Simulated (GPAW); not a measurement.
# Eigenchannels: ethenedithiol between two Ir chains

The transmission of ethenedithiol between two Ir chains is taken apart here into eigenchannels, independent ways through the junction (PBE in GPAW, DZP basis). They are numbered by size at each energy, so that one number can stand for different waves at different energies. The atoms stand where they were built, without relaxation. Spin–orbit coupling is left out. Both spins are treated alike.

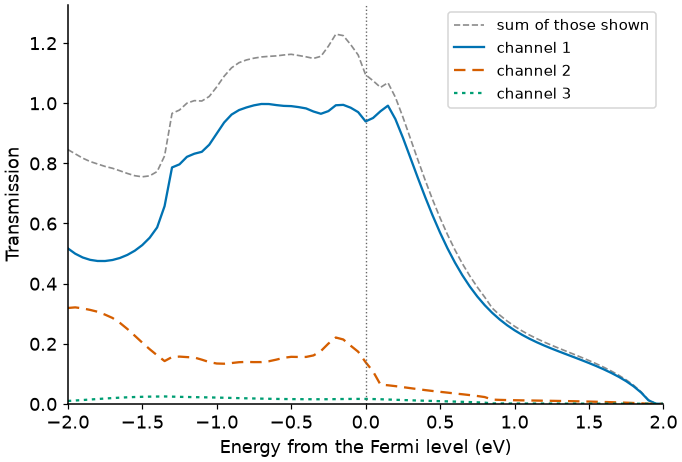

At the Fermi level channel 1, channel 2 and channel 3 pass 0.94, 0.14 and 0.02 of an electron wave for each spin; at low temperature one of them carries about 85 % of the current. In this window channel 2 passes more than a tenth only up to 0.05 eV. The leads are straight, evenly spaced chains, which a free chain of such atoms needn't be.

Values given without a source come from calculations.

Run time: 2.7 min on 1 thread of Arm Neoverse V2, shared host (GPAW, transmission, PBE, LCAO, HIr7CS, 20 atoms, k-mesh 1×1×2, basis dzp, transverse mesh 1×1).
